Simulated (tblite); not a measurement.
Run report: C4H11ClSi, geometry relaxation

System: C4H11ClSi, SMILES CC(C)(C)[SiH2]Cl.
Method: GFN2-xTB geometry optimisation, gas phase (tblite 0.8.0).

It belongs to a series of runs on one base structure; here: constitutional isomer.

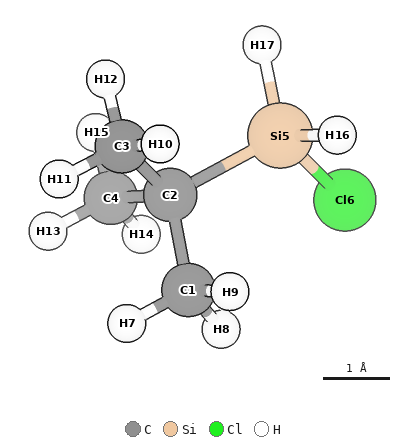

Figure 1. The starting structure (ball-and-stick view, seen at a tilt; atoms are numbered from 1 in the order of the input). Bond lengths as drawn: Cl–Si 2.04 Å, C–C 1.53 to 1.55 Å, C–H 1.09 to 1.11 Å, C–Si 1.95 Å and H–Si 1.49 Å.

### Input
```
{"job": {"kind": "relax", "xc": "GFN2-xTB", "basis": "xTB"}, "charge": 0, "multiplicity": 1}
C     -0.382200     0.795300     1.295800
C     -0.111400    -0.006900     0.001600
C     -1.148400     0.376200    -1.050900
C     -0.267900    -1.508500     0.316600
Si     1.689900     0.366300    -0.656100
Cl     3.075100    -0.151900     0.747700
H     -1.405800     0.611200     1.659300
H      0.308300     0.538600     2.108100
H     -0.295200     1.873500     1.122600
H     -1.107800     1.445900    -1.296000
H     -2.176900     0.173800    -0.698900
H     -1.020200    -0.186100    -1.983000
H     -1.286300    -1.735300     0.688700
H      0.433400    -1.844800     1.102900
H     -0.089000    -2.125300    -0.560300
H      1.826600     1.822200    -0.925800
H      1.951000    -0.432200    -1.882200
```

The first line tells a small driver script what to run in tblite; the rest is the geometry in Å.

Machine: 1 CPU thread, shared host.

Launch command:
```bash
OMP_NUM_THREADS=1 python <driver script> task.json out
```

### Log
```
step      E/eV     max force
  0    -557.86774    0.605
  1    -557.89641    0.338
  2    -557.91096    0.316
  3    -557.92141    0.283
  4    -557.92810    0.140
  5    -557.93052    0.081
  6    -557.93176    0.080
  7    -557.93269    0.077
  8    -557.93337    0.060
  9    -557.93384    0.052
 10    -557.93420    0.056
 11    -557.93447    0.040
 12    -557.93464    0.030
 13    -557.93476    0.025
 14    -557.93487    0.033
 15    -557.93500    0.034
 16    -557.93510    0.026
 17    -557.93515    0.014
 18    -557.93518    0.011
 19    -557.93520    0.015
 20    -557.93523    0.013
 21    -557.93525    0.011
 22    -557.93527    0.011
 23    -557.93529    0.011
 24    -557.93532    0.013
 25    -557.93534    0.012
 26    -557.93536    0.009
```

### Trajectory as extended XYZ (Å, eV, eV/Å), 6 of the 27 frames kept, from step=0 to step=26
```
17
Properties=species:S:1:pos:R:3:forces:R:3 step=0 energy=-557.86774
C    -0.3822    0.7953    1.2958   -0.1860   0.0790   0.0090
C    -0.1114   -0.0069    0.0016    0.2910  -0.1500   0.4100
C    -1.1484    0.3762   -1.0509   -0.5230   0.1930  -0.2340
C    -0.2679   -1.5085    0.3166   -0.0780  -0.1370   0.5610
Si    1.6899    0.3663   -0.6561   -0.2590   0.0150  -0.0440
Cl    3.0751   -0.1519    0.7477   -0.2620   0.0880  -0.2440
H    -1.4058    0.6112    1.6593    0.3340  -0.0290  -0.1610
H     0.3083    0.5386    2.1081   -0.1190  -0.0670  -0.3270
H    -0.2952    1.8735    1.1226    0.0140  -0.2180  -0.0650
H    -1.1078    1.4459   -1.2960    0.1050  -0.2940   0.0910
H    -2.1769    0.1738   -0.6989    0.4730   0.0250  -0.0090
H    -1.0202   -0.1861   -1.9830    0.1030   0.1140   0.2550
H    -1.2863   -1.7353    0.6887    0.4460   0.2170  -0.2330
H     0.4334   -1.8448    1.1029   -0.2570   0.2990  -0.3710
H    -0.0890   -2.1253   -0.5603   -0.0220   0.0650  -0.0780
H     1.8266    1.8222   -0.9258   -0.0120  -0.4280   0.0820
H     1.9510   -0.4322   -1.8822   -0.0490   0.2280   0.3580
17
Properties=species:S:1:pos:R:3:forces:R:3 step=5 energy=-557.93052
C    -0.3851    0.7944    1.2870   -0.0100   0.0000   0.0190
C    -0.1101   -0.0113    0.0127   -0.0100   0.0190  -0.0280
C    -1.1479    0.3768   -1.0450   -0.0360   0.0150  -0.0400
C    -0.2650   -1.5037    0.3231   -0.0100  -0.0090   0.0150
Si    1.6561    0.3612   -0.6479    0.0050  -0.0070   0.0180
Cl    3.0451   -0.1432    0.7227   -0.0120  -0.0260   0.0570
H    -1.3942    0.6027    1.6478   -0.0530  -0.0280  -0.0120
H     0.3058    0.5269    2.0823    0.0660  -0.0460  -0.0020
H    -0.2927    1.8637    1.1088    0.0040   0.0130  -0.0580
H    -1.0937    1.4354   -1.2884    0.0530   0.0290   0.0390
H    -2.1558    0.1705   -0.6870    0.0010  -0.0170   0.0560
H    -1.0053   -0.1823   -1.9666    0.0600  -0.0430  -0.0010
H    -1.2720   -1.7165    0.6780   -0.0520   0.0300   0.0220
H     0.4323   -1.8235    1.0936    0.0510   0.0370   0.0220
H    -0.0918   -2.1114   -0.5620    0.0220   0.0170  -0.0550
H     1.8233    1.7855   -0.9183   -0.0420   0.0680  -0.0030
H     1.9442   -0.4132   -1.8507   -0.0390  -0.0510  -0.0490
17
Properties=species:S:1:pos:R:3:forces:R:3 step=10 energy=-557.93420
C    -0.3862    0.7928    1.2868    0.0160  -0.0140  -0.0280
C    -0.1114   -0.0108    0.0121    0.0260   0.0110  -0.0270
C    -1.1481    0.3774   -1.0462    0.0470  -0.0110   0.0290
C    -0.2658   -1.5026    0.3236    0.0140   0.0310  -0.0220
Si    1.6555    0.3617   -0.6484    0.0020  -0.0040   0.0090
Cl    3.0374   -0.1474    0.7312   -0.0310  -0.0070   0.0110
H    -1.3972    0.5980    1.6444    0.0120   0.0000   0.0120
H     0.3128    0.5195    2.0749   -0.0090   0.0100   0.0020
H    -0.2927    1.8610    1.0992   -0.0070  -0.0020   0.0120
H    -1.0841    1.4376   -1.2816   -0.0080  -0.0110  -0.0070
H    -2.1525    0.1684   -0.6789    0.0010   0.0100  -0.0250
H    -0.9949   -0.1872   -1.9637   -0.0140   0.0160   0.0060
H    -1.2746   -1.7096    0.6799    0.0070  -0.0120   0.0080
H     0.4377   -1.8134    1.0929    0.0020  -0.0080   0.0050
H    -0.0897   -2.1045   -0.5663   -0.0080  -0.0040   0.0130
H     1.8131    1.7905   -0.9169   -0.0240   0.0050   0.0020
H     1.9337   -0.4191   -1.8530   -0.0260  -0.0080   0.0000
17
Properties=species:S:1:pos:R:3:forces:R:3 step=16 energy=-557.93510
C    -0.3831    0.7922    1.2849   -0.0050   0.0020   0.0100
C    -0.1074   -0.0098    0.0099   -0.0140  -0.0100   0.0190
C    -1.1435    0.3781   -1.0465   -0.0100   0.0020  -0.0060
C    -0.2623   -1.5008    0.3228   -0.0050  -0.0090   0.0070
Si    1.6565    0.3620   -0.6486   -0.0110   0.0050  -0.0150
Cl    3.0256   -0.1515    0.7389    0.0010  -0.0040   0.0110
H    -1.3930    0.5947    1.6447    0.0060  -0.0020   0.0000
H     0.3149    0.5203    2.0744    0.0040   0.0100  -0.0090
H    -0.2941    1.8613    1.0997    0.0020  -0.0070   0.0050
H    -1.0819    1.4380   -1.2826    0.0070   0.0050  -0.0070
H    -2.1491    0.1703   -0.6823   -0.0040   0.0010   0.0010
H    -0.9939   -0.1856   -1.9646    0.0080   0.0030  -0.0100
H    -1.2705   -1.7083    0.6820    0.0100   0.0020   0.0020
H     0.4408   -1.8127    1.0929    0.0010   0.0010  -0.0180
H    -0.0904   -2.1054   -0.5662    0.0060   0.0030   0.0110
H     1.8024    1.7923   -0.9158    0.0030  -0.0060  -0.0020
H     1.9220   -0.4231   -1.8534    0.0010   0.0040   0.0020
17
Properties=species:S:1:pos:R:3:forces:R:3 step=21 energy=-557.93525
C    -0.3832    0.7920    1.2856   -0.0010   0.0020   0.0000
C    -0.1089   -0.0102    0.0106    0.0020   0.0030  -0.0040
C    -1.1438    0.3786   -1.0475    0.0000   0.0020  -0.0010
C    -0.2622   -1.5011    0.3233    0.0010  -0.0020   0.0000
Si    1.6543    0.3618   -0.6491    0.0080  -0.0020   0.0040
Cl    3.0217   -0.1528    0.7415   -0.0070   0.0010  -0.0040
H    -1.3921    0.5934    1.6462   -0.0010   0.0000   0.0100
H     0.3173    0.5227    2.0735    0.0030  -0.0050   0.0000
H    -0.2943    1.8609    1.1008   -0.0070   0.0040  -0.0050
H    -1.0798    1.4384   -1.2844    0.0000   0.0000   0.0040
H    -2.1498    0.1715   -0.6840   -0.0010   0.0040  -0.0090
H    -0.9921   -0.1839   -1.9662    0.0000  -0.0020   0.0040
H    -1.2692   -1.7089    0.6840   -0.0010  -0.0070   0.0060
H     0.4433   -1.8130    1.0906    0.0040   0.0040   0.0060
H    -0.0894   -2.1058   -0.5649   -0.0060   0.0000  -0.0090
H     1.8012    1.7918   -0.9164    0.0040  -0.0010  -0.0020
H     1.9201   -0.4232   -1.8535    0.0030   0.0010   0.0000
17
Properties=species:S:1:pos:R:3:forces:R:3 step=26 energy=-557.93536
C    -0.3837    0.7920    1.2862    0.0010  -0.0010  -0.0010
C    -0.1104   -0.0102    0.0108   -0.0030   0.0000   0.0010
C    -1.1438    0.3794   -1.0483    0.0010   0.0000   0.0000
C    -0.2619   -1.5017    0.3237    0.0010   0.0040  -0.0010
Si    1.6535    0.3614   -0.6491   -0.0080   0.0000  -0.0010
Cl    3.0171   -0.1540    0.7434    0.0070  -0.0020   0.0050
H    -1.3910    0.5922    1.6513    0.0040  -0.0030  -0.0020
H     0.3200    0.5235    2.0717   -0.0010   0.0030  -0.0010
H    -0.2974    1.8611    1.1002   -0.0050  -0.0020   0.0000
H    -1.0779    1.4392   -1.2846    0.0000   0.0020   0.0000
H    -2.1514    0.1738   -0.6885    0.0010  -0.0010   0.0030
H    -0.9904   -0.1834   -1.9665   -0.0010  -0.0010  -0.0020
H    -1.2674   -1.7121    0.6878    0.0050   0.0020  -0.0010
H     0.4465   -1.8116    1.0894   -0.0010  -0.0010  -0.0030
H    -0.0908   -2.1057   -0.5657   -0.0050   0.0020   0.0030
H     1.8020    1.7909   -0.9178    0.0020   0.0010   0.0000
H     1.9200   -0.4228   -1.8538    0.0020  -0.0020   0.0000
```

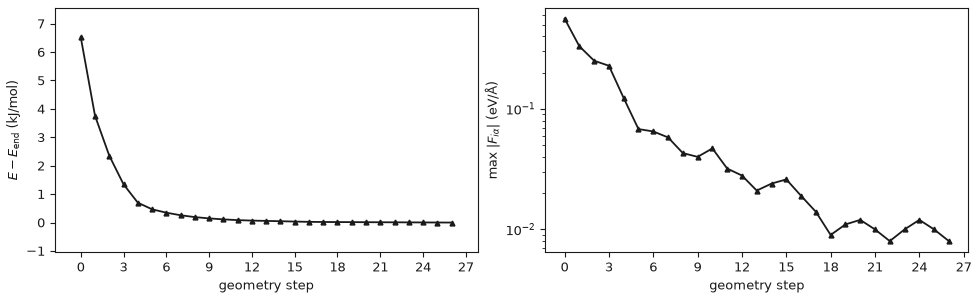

Figure 2. Progress of the relaxation, step by step (steps are counted from 0).

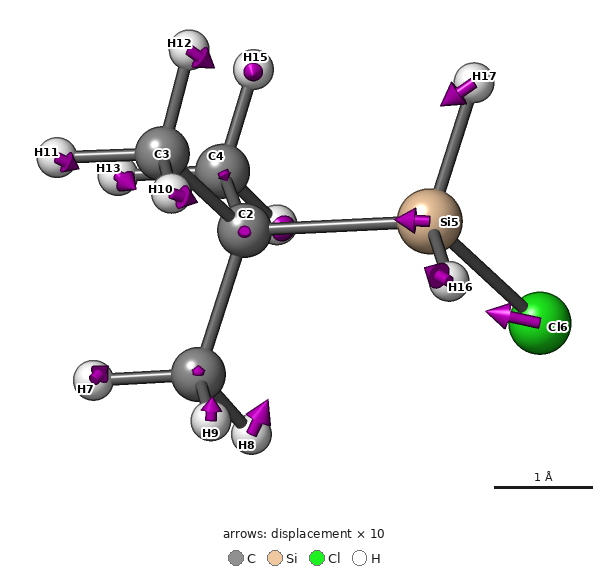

Figure 3. The starting structure with the displacements as pink arrows, magnified 10 times (ball-and-stick view, seen at a tilt). The two geometries are laid on each other by the best rigid fit. The energy falls by 6.52 kJ/mol in 26 geometry steps. Largest force component: 0.56 eV/Å at the start, 0.008 eV/Å at the end. The largest move after the best rigid fit is that of Cl6, 0.058 Å. Largest moves by element: Cl 0.058 Å, H 0.043 Å, Si 0.037 Å, C 0.012 Å. Among the contacts that change: C2–Si5 1.954 → 1.920 Å, Si5–H16 1.487 → 1.462 Å, Si5–Cl6 2.039 → 2.016 Å, C3–H11 1.106 → 1.089 Å. (Atoms are counted from 1 in the order of the input.)

### Summary

```csv
quantity,value
outcome,converged
total energy,−557.9354 eV
peak memory,0.18 GiB
```

Cost: the GFN2-xTB geometry optimisation behind this (17 atoms in its input) took 0.15 s of wall time on one thread of Intel Xeon Platinum 8581C. The machine was shared with other jobs.
